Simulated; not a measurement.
# Calculations on Ga48N47

Part 1: Relaxation

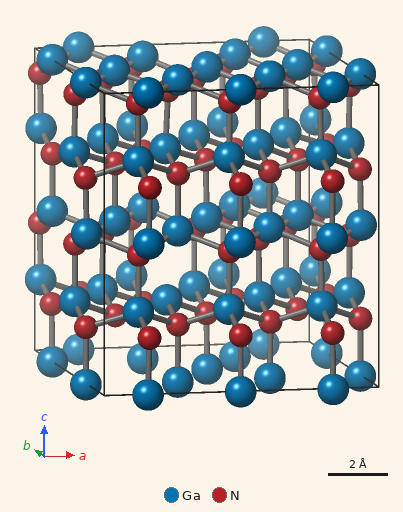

Starting structure of a defect cell of composition Ga48N47 (cell charge −1). A ball-and-stick model of the cell of the calculation (origin shifted), seen slightly off an axis.

These are results of an electronic-structure code, DFT, PBEsol, PAW, plane waves, not measurements.

Settings: plane-wave cutoff 420 eV; k-point mesh 1 × 1 × 1; mesh shifted by (0.25, 0.25, 0.25); no spin polarisation; atoms relaxed in a fixed cell; force threshold 0.03 eV/Å; at most 80 steps.

```xyz
95
Lattice="9.5482 0.0000 0.0000 0.0000 11.0254 0.0000 0.0000 0.0000 10.3712" Properties=species:S:1:pos:R:3 pbc="T T T"
Ga    1.6033    0.8966    2.5805
Ga    1.6245    0.9206    7.7708
Ga    0.0267    3.6444    2.6005
Ga    0.0029    3.6575    7.7937
Ga    4.7741    0.9255    2.6187
Ga    4.7999    0.9234    7.7549
Ga    3.1863    3.6416    2.5871
Ga    3.1814    3.6497    7.7594
Ga    1.5847    6.4328    2.6102
Ga    1.5690    6.4316    7.7490
Ga    9.5395    9.1727    2.6143
Ga    9.5334    9.1759    7.7671
Ga    7.9865    0.9237    2.5735
Ga    7.9437    0.9411    7.7923
Ga    6.3438    3.6689    2.5844
Ga    6.3471    3.6698    7.8016
Ga    4.7859    6.4271    2.5581
Ga    4.7450    6.4571    7.7554
Ga    3.1467    9.2123    2.5814
Ga    3.1678    9.1635    7.7659
Ga    8.0146    6.4437    2.5678
Ga    7.9723    6.4404    7.7928
Ga    6.3507    9.2009    2.5954
Ga    6.3507    9.2190    7.7697
Ga    9.5231    1.8022    5.1825
Ga    0.0151    1.8075   10.3620
Ga    3.1534    1.8226    5.1900
Ga    3.1235    1.8059    0.0021
Ga    1.5936    4.5663    5.1951
Ga    1.5712    4.5904    0.0102
Ga    0.0109    7.3426    5.1881
Ga    9.5364    7.3260   10.3586
Ga    6.3289    1.8525    5.1351
Ga    6.3518    1.8421    0.0063
Ga    4.7703    4.6130    5.1884
Ga    4.7693    4.6087   10.3692
Ga    3.1901    7.3658    5.1914
Ga    3.1688    7.3508   10.3558
Ga    1.6115   10.1102    5.1850
Ga    1.6138   10.1050    0.0139
Ga    7.9436    4.5862    5.2141
Ga    7.9787    4.6157    0.0291
Ga    6.3689    7.2864    5.2155
Ga    6.3961    7.3660    0.0064
Ga    4.7781   10.0800    5.2204
Ga    4.7569   10.1023    0.0276
Ga    7.9549   10.0898    5.1931
Ga    7.9708   10.1189    0.0003
N     9.5461    1.8200    1.9254
N     0.0048    1.8520    7.1345
N     3.1734    1.8122    1.9498
N     3.1927    1.8350    7.1095
N     1.5694    4.5803    1.9813
N     1.5578    4.5961    7.1077
N     9.5245    7.3222    1.9679
N     0.0066    7.3242    7.0921
N     6.3569    1.8548    1.9365
N     6.3652    1.8694    7.1301
N     4.7757    4.6072    1.9675
N     4.7792    4.5960    7.1561
N     3.1918    7.3156    1.9502
N     3.1938    7.3448    7.1641
N     1.5878   10.1168    1.9950
N     1.6155   10.0996    7.1551
N     7.9947    4.6054    1.9639
N     7.9696    4.5823    7.1357
N     6.3732    7.3583    1.9190
N     6.3433    7.3559    7.1891
N     4.7742   10.0816    1.9460
N     4.7623   10.0772    7.1422
N     7.9536   10.1247    1.9454
N     7.9398   10.0999    7.1128
N     1.5798    0.9209    4.5290
N     1.5761    0.8966    9.6721
N     9.5439    3.6736    4.5472
N     9.5153    3.6756    9.7503
N     4.7539    0.9078    4.5779
N     4.7565    0.9097    9.7455
N     3.2114    3.6767    4.5438
N     3.1741    3.6686    9.7420
N     1.5995    6.4361    4.5842
N     1.5986    6.4153    9.7287
N     0.0003    9.1876    4.5537
N     9.5253    9.1615    9.7296
N     7.9588    0.9402    4.5383
N     7.9435    0.9919    9.7395
N     6.3680    3.6519    4.5708
N     6.3792    3.6743    9.7110
N     4.8301    6.4112    9.7525
N     3.1895    9.2238    4.5364
N     3.1583    9.1974    9.7536
N     7.9746    6.4092    4.5600
N     7.9489    6.4149    9.7400
N     6.3421    9.1521    4.5529
N     6.3519    9.2102    9.7127
```

> Where does the relaxation end?

After 6 geometry steps the energy has fallen by 1.646 eV per cell of the calculation. Largest force component: 1.5 eV/Å at the start, 0.026 eV/Å at the end. Ga43 moves most: 0.29 Å roughly along [−3 2 1]. Largest moves by element: Ga 0.29 Å, N 0.21 Å. The cell stays as it was. Near-neighbour distances that change, for instance: Ga37–N81 1.940 → 2.087 Å, Ga21–N55 1.847 → 1.963 Å, Ga35–N60 1.968 → 2.076 Å, Ga17–N61 1.924 → 2.012 Å. Bond angles that change, for instance: N61–Ga17–N67 110.5° → 99.7°, Ga7–N59–Ga17 112.0° → 101.6°, N68–Ga43–N92 111.3° → 101.4°.

After the run, drawn alike:

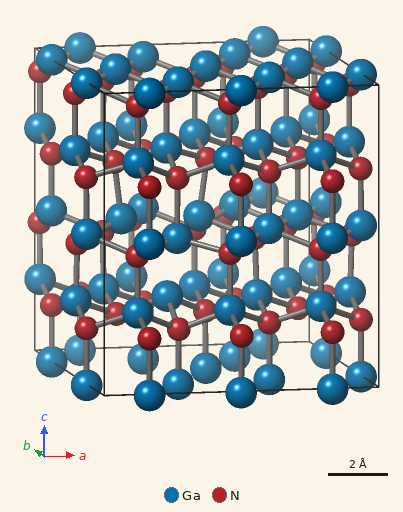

Limits of the set-up: the cell is charged, on a uniform background, and energies carry no finite-size correction.

Part 2: Relaxation

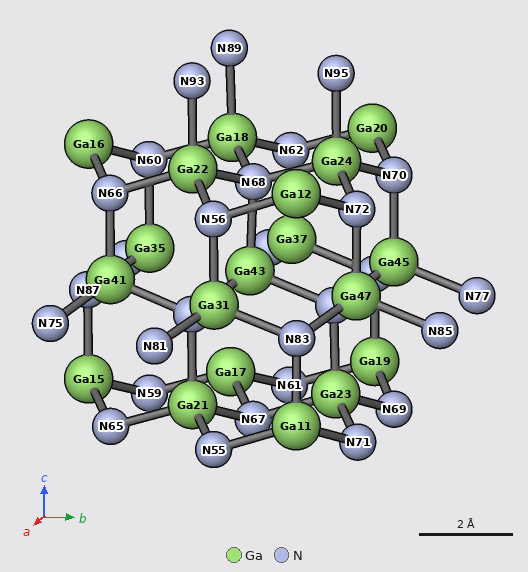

This is the input geometry for a relaxation of a defect cell of composition Ga48N47. The picture is a ball-and-stick view of the atoms within 5.0 Å of the atom that moves most (axes of the cell of the calculation), seen slightly off an axis.

All numbers below come from DFT, PBEsol, PAW, plane waves.

(plane-wave cutoff 420 eV; k-point mesh 1 × 1 × 1; mesh shifted by (0.25, 0.25, 0.25); collinear spin; atoms relaxed in a fixed cell; force threshold 0.03 eV/Å; at most 80 steps)

```
Ga N
1.0
     9.54824    0.00000    0.00000
     0.00000   11.02535    0.00000
     0.00000    0.00000   10.37124
Ga N
48 47
Direct
  0.16792 0.08133 0.24881
  0.17014 0.08349 0.74926
  0.00280 0.33055 0.25074
  0.00030 0.33174 0.75147
  0.50000 0.08394 0.25250
  0.50270 0.08375 0.74773
  0.33370 0.33029 0.24945
  0.33319 0.33102 0.74817
  0.16597 0.58345 0.25167
  0.16432 0.58334 0.74716
  0.99909 0.83196 0.25207
  0.99844 0.83226 0.74891
  0.83643 0.08378 0.24814
  0.83195 0.08536 0.75134
  0.66439 0.33277 0.24919
  0.66474 0.33285 0.75224
  0.50123 0.58293 0.24665
  0.49695 0.58566 0.74778
  0.32956 0.83555 0.24890
  0.33177 0.83113 0.74879
  0.83938 0.58444 0.24758
  0.83495 0.58414 0.75139
  0.66511 0.83452 0.25025
  0.66512 0.83617 0.74915
  0.99737 0.16346 0.49970
  0.00158 0.16394 0.99911
  0.33026 0.16531 0.50042
  0.32713 0.16380 0.00020
  0.16690 0.41416 0.50092
  0.16455 0.41635 0.00098
  0.00114 0.66597 0.50024
  0.99876 0.66447 0.99878
  0.66284 0.16803 0.49513
  0.66524 0.16708 0.00061
  0.49959 0.41840 0.50027
  0.49950 0.41801 0.99981
  0.33410 0.66807 0.50056
  0.33188 0.66672 0.99851
  0.16878 0.91699 0.49994
  0.16902 0.91652 0.00134
  0.83195 0.41597 0.50274
  0.83562 0.41865 0.00281
  0.66703 0.66088 0.50288
  0.66987 0.66810 0.00062
  0.50042 0.91425 0.50335
  0.49820 0.91628 0.00267
  0.83313 0.91515 0.50072
  0.83480 0.91779 0.00003
  0.99978 0.16508 0.18565
  0.00050 0.16798 0.68791
  0.33235 0.16437 0.18800
  0.33438 0.16643 0.68551
  0.16437 0.41543 0.19104
  0.16315 0.41687 0.68533
  0.99752 0.66413 0.18975
  0.00069 0.66430 0.68383
  0.66577 0.16823 0.18672
  0.66664 0.16956 0.68749
  0.50016 0.41787 0.18971
  0.50053 0.41686 0.69000
  0.33428 0.66353 0.18804
  0.33449 0.66617 0.69076
  0.16629 0.91760 0.19236
  0.16920 0.91603 0.68990
  0.83729 0.41771 0.18936
  0.83467 0.41562 0.68803
  0.66747 0.66740 0.18503
  0.66435 0.66718 0.69318
  0.50001 0.91441 0.18764
  0.49876 0.91400 0.68865
  0.83299 0.91831 0.18758
  0.83154 0.91606 0.68582
  0.16546 0.08352 0.43669
  0.16506 0.08133 0.93259
  0.99955 0.33320 0.43844
  0.99655 0.33338 0.94013
  0.49788 0.08234 0.44140
  0.49816 0.08251 0.93966
  0.33634 0.33348 0.43811
  0.33243 0.33274 0.93933
  0.16751 0.58376 0.44201
  0.16742 0.58187 0.93805
  0.00003 0.83332 0.43907
  0.99760 0.83095 0.93813
  0.83354 0.08528 0.43759
  0.83193 0.08996 0.93909
  0.66693 0.33122 0.44072
  0.66810 0.33326 0.93634
  0.50586 0.58150 0.94034
  0.33404 0.83660 0.43741
  0.33077 0.83421 0.94045
  0.83519 0.58131 0.43967
  0.83250 0.58183 0.93914
  0.66422 0.83010 0.43899
  0.66524 0.83537 0.93650
```

> What does the optimiser find from here?

The largest moves, 0.14 Å, are those of Ga17 and Ga43. Ga43 goes along [−3 3 1]. By element the largest moves are Ga 0.14 Å, N 0.11 Å. The lattice vectors keep their values. Some distances before and after: Ga21–N55 1.847 → 1.952 Å, Ga18–N62 1.883 → 1.941 Å, Ga15–N65 1.997 → 1.941 Å, Ga43–N92 1.944 → 1.998 Å. Among the angles between lasting bonds that change: N61–Ga17–N67 110.5° → 105.2°, Ga22–N68–Ga43 106.3° → 111.4°, N68–Ga43–N92 111.3° → 106.4°. Over 5 geometry steps the energy falls by 1.117 eV per cell of the calculation. Largest force component: 1.5 eV/Å at the start, 0.024 eV/Å at the end.

After the run, drawn alike:

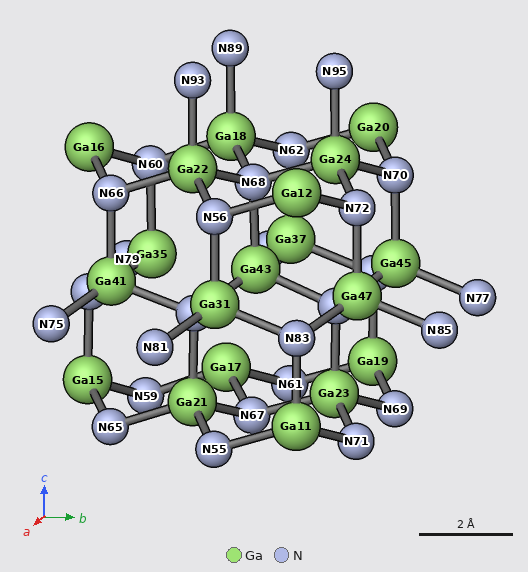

Part 3: Defect

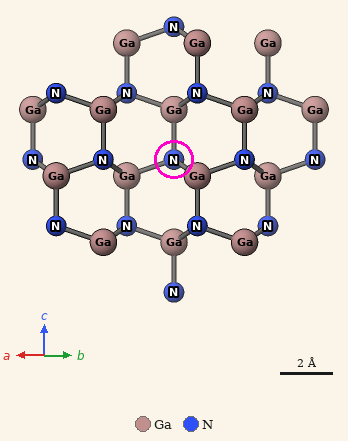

Perfect GaN. The picture is a ball-and-stick view of the atoms within 6.0 Å of one point, in a slice 5.0 Å thick across the line of sight, seen along [110].

Method: DFT, PBEsol, PAW, plane waves. Settings: plane-wave cutoff 420 eV; k-point mesh 1 × 1 × 1; mesh shifted by (0.25, 0.25, 0.25); no spin polarisation. Fermi-Dirac smearing of 0.01 eV. A uniform background neutralises the charged cell. The axes drawn are those of the host's conventional cell.

A nitrogen atom is taken out (a vacancy) at the ringed place, in charge state −1. The supercell has 96 sites, and the atoms are relaxed at the host's cell.

> How do the neighbours respond?

Around the empty N site the host had 4 Ga at 1.94 to 1.95 Å; after relaxation the nearest atoms are 4 Ga at 1.77 to 1.84 Å. Of the host's atoms, a gallium atom moves furthest from its site, by 0.29 Å.

The relaxed defect, seen from the same direction:

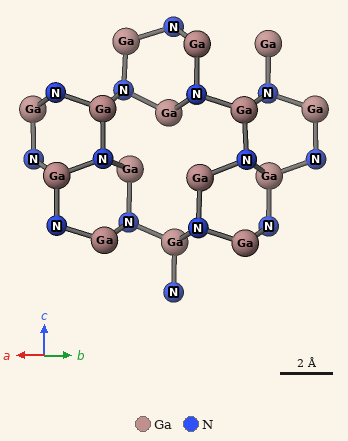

Limits of the set-up: the cell is charged, on a uniform background, and energies carry no finite-size correction.

Part 4: Defect

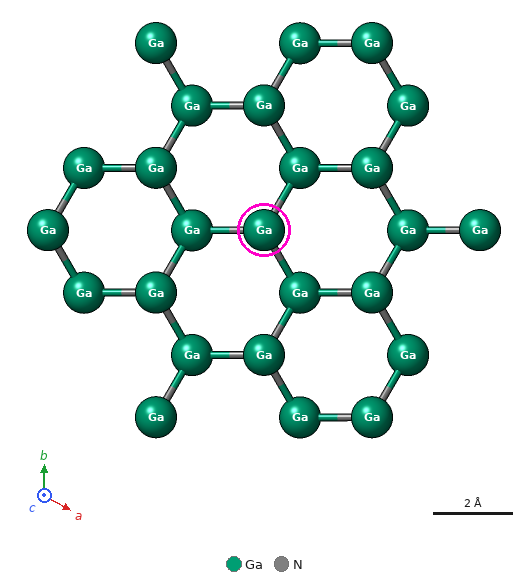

Perfect GaN. Style: ball-and-stick. Shown: the atoms within 6.0 Å of one point, in a slice 4.2 Å thick across the line of sight, along the c axis.

Theory: DFT, PBEsol, PAW, plane waves. Set-up: plane-wave cutoff 420 eV; k-point mesh 1 × 1 × 1; mesh shifted by (0.25, 0.25, 0.25); collinear spin. Fermi-Dirac smearing of 0.01 eV. The axes drawn are those of the host's conventional cell.

A nitrogen atom is taken out (a vacancy) at the ringed place, in charge state 0. The supercell has 96 sites, and the atoms are relaxed at the host's cell.

Q: Predict the relaxed surroundings of the defect.

A: Around the empty N site the host had 4 Ga at 1.94 to 1.95 Å; after relaxation the nearest atoms are 4 Ga at 1.85 to 1.91 Å. Of the host's atoms, a gallium atom moves furthest from its site, by 0.14 Å. The cell's net moment is 1.00 μB.

The relaxed defect, seen from the same direction:

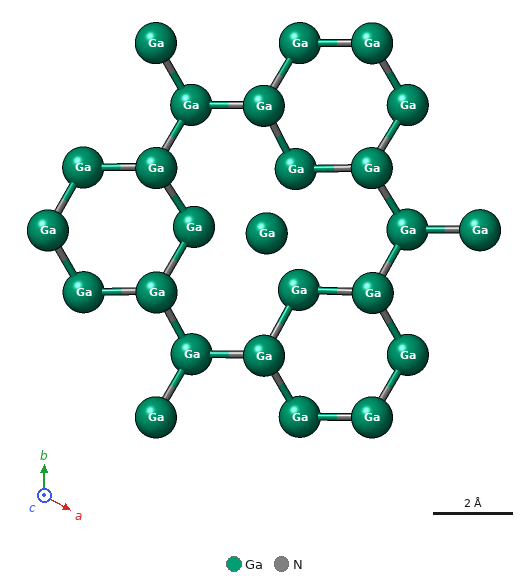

Of two timed runs behind this (PBEsol relaxation; inputs of 95 atoms), the shorter needed 7.9 s of wall time and the longer 9.1 s, on one NVIDIA GB200 GPU, with 8 threads of Arm Neoverse V2. Launch command: `dft run in.yaml --threads 8 --pin off --max-ram 118750MiB --runs-dir r --events-out ev --progress --plain --backend cuda --devices 0, --max-vram 170GiB`. The machines were shared with other jobs. The program was a development build.
